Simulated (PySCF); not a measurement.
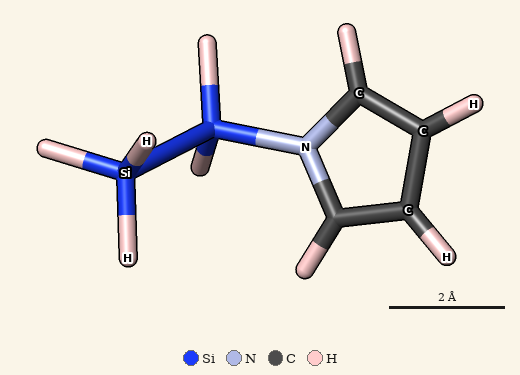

Figure 1. The structure (stick view, seen at a tilt). Bond lengths as drawn: C–C 1.37 to 1.42 Å, C–H 1.09 Å, C–N 1.38 Å, H–Si 1.49 to 1.50 Å, N–Si 1.78 Å and Si–Si 2.35 Å.

## Run report: C4H9NSi2, X-ray absorption calculation

- system: C4H9NSi2
- method: core-valence-separated TDA BHandHLYP/aug-pcX-1 H:pcseg-1 Si:def2-SVPD, K edges, non-relativistic, gas phase (PySCF 2.14.0)

The geometry comes from this level: PBE0-D3(BJ)/def2-SVP. It belongs to a series of runs on one base structure; here: H on Si replaced by N-pyrrolyl.

**The input**
```
{"job": {"kind": "xas", "xc": "BHandHLYP", "basis": {"default": "aug-pcX-1", "H": "pcseg-1", "Si": "def2-SVPD"}}, "charge": 0, "multiplicity": 1}
Si     4.000829     0.623438     0.422484
Si     2.311166    -0.930838    -0.058788
N      0.732900    -0.148179     0.175217
C     -0.173247    -0.421302     1.179091
C     -1.217225     0.469001     1.089567
C     -0.943093     1.327204    -0.013100
C      0.258773     0.926810    -0.547964
H      3.741596     1.231195     1.762415
H      4.001702     1.700691    -0.614342
H      5.340514    -0.041631     0.429503
H      2.333768    -2.093053     0.875133
H      2.409143    -1.414096    -1.468762
H     -0.000427    -1.236911     1.878768
H     -2.088795     0.497817     1.740943
H     -1.561762     2.145741    -0.376217
H      0.814823     1.319678    -1.398254
```

The first line tells a small driver script what to run in PySCF; the rest is the geometry in Å.

Command:
```bash
OMP_NUM_THREADS=1 python <driver script> task.json out
```

**Log**
```
coarse grid: 14240 points
cycle   1  E = -791.1088871752  dE =  9.555e-01  |g| = 3.530e-01  |ddm| = 5.391e+00
cycle   2  E = -791.1252370893  dE = -1.635e-02  |g| = 3.044e-01  |ddm| = 1.253e+00
cycle   3  E = -791.1487417845  dE = -2.350e-02  |g| = 7.946e-02  |ddm| = 5.131e-01
cycle   4  E = -791.1500339322  dE = -1.292e-03  |g| = 4.133e-02  |ddm| = 1.544e-01
cycle   5  E = -791.1504133800  dE = -3.794e-04  |g| = 4.174e-03  |ddm| = 5.155e-02
cycle   6  E = -791.1504176644  dE = -4.284e-06  |g| = 1.649e-03  |ddm| = 9.768e-03
final grid: 128024 points
cycle   7  E = -791.2333628722  dE = -5.681e-05  |g| = 3.320e-03  |ddm| = 6.251e-02
cycle   8  E = -791.2333626263  dE =  2.460e-07  |g| = 3.510e-03  |ddm| = 8.913e-03
cycle   9  E = -791.2333651777  dE = -2.551e-06  |g| = 4.109e-04  |ddm| = 3.695e-03
cycle  10  E = -791.2333652006  dE = -2.290e-08  |g| = 2.882e-04  |ddm| = 8.945e-04
cycle  11  E = -791.2333652204  dE = -1.977e-08  |g| = 3.747e-05  |ddm| = 4.018e-04
cycle  12  E = -791.2333652209  dE = -5.248e-10  |g| = 1.534e-05  |ddm| = 9.228e-05
```

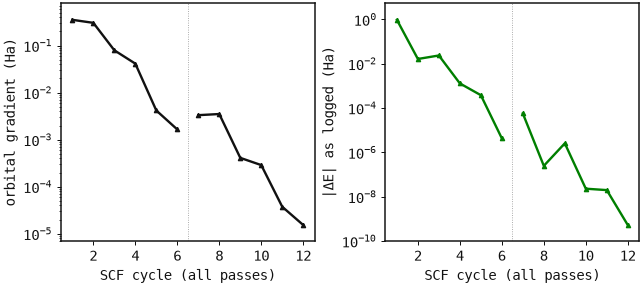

Figure 2. Convergence of the self-consistent field: orbital gradient and size of the energy change against the SCF cycle. The dotted line marks the change from a coarse to the final integration grid. The first 6 cycles use a coarse grid, the final grid takes over at cycle 7, and the field converges after 12 cycles in all.

```
converged SCF energy = -791.2333652209

C K edge
   eV          f      from atoms
  283.675   0.03879   C5
  283.744   0.07334   C4
  284.128   0.05494   C3
  284.147   0.06946   C6
  285.587   0.01096   C4
  285.616   0.01647   C5
  285.939   0.00394   C4
  286.088   0.00413   C5
  286.184   0.01672   C6
  286.308   0.01766   C3
  286.436   0.00197   C4
  286.460   0.00151   C5
  286.678   0.00032   C4
  286.683   0.00060   C5
  286.836   0.00013   C4
  286.890   0.00112   C5
  286.935   0.00065   C4
  286.972   0.00088   C5
  287.006   0.00155   C5
  287.037   0.00227   C6

N K edge
   eV          f      from atoms
  399.654   0.03828   N2
  400.482   0.01579   N2
  401.801   0.00064   N2
  402.011   0.00171   N2
  402.103   0.00191   N2
  402.732   0.00075   N2
  402.773   0.00187   N2
  402.919   0.00081   N2
```

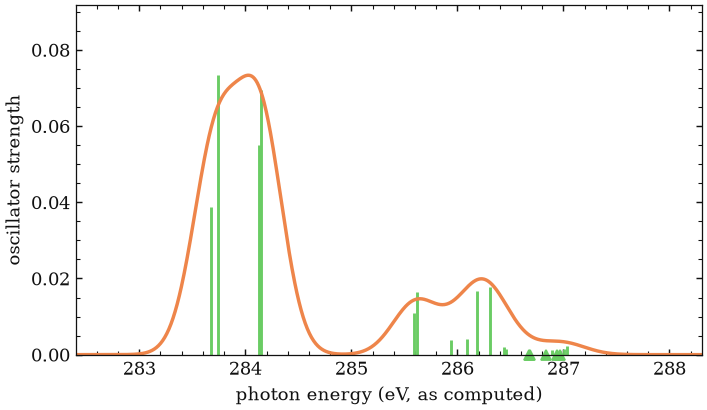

Figure 3. Core excitations at the C K edge, with a Gaussian envelope of 0.5 eV full width. The first lies at 283.68 eV, the strongest at 283.74 eV (f = 0.073).

**Key numbers**

- outcome: converged
- total energy: −791.233365 hartree
- HOMO: −7.07 eV
- LUMO: 0.53 eV
- dipole moment: 1.45 D
- hardware: 1 CPU thread, shared host
- wall time: 36 s
- peak memory: 1.1 GiB

Hardware used: one thread of Intel Xeon Platinum 8488C. The machine was shared with other jobs.
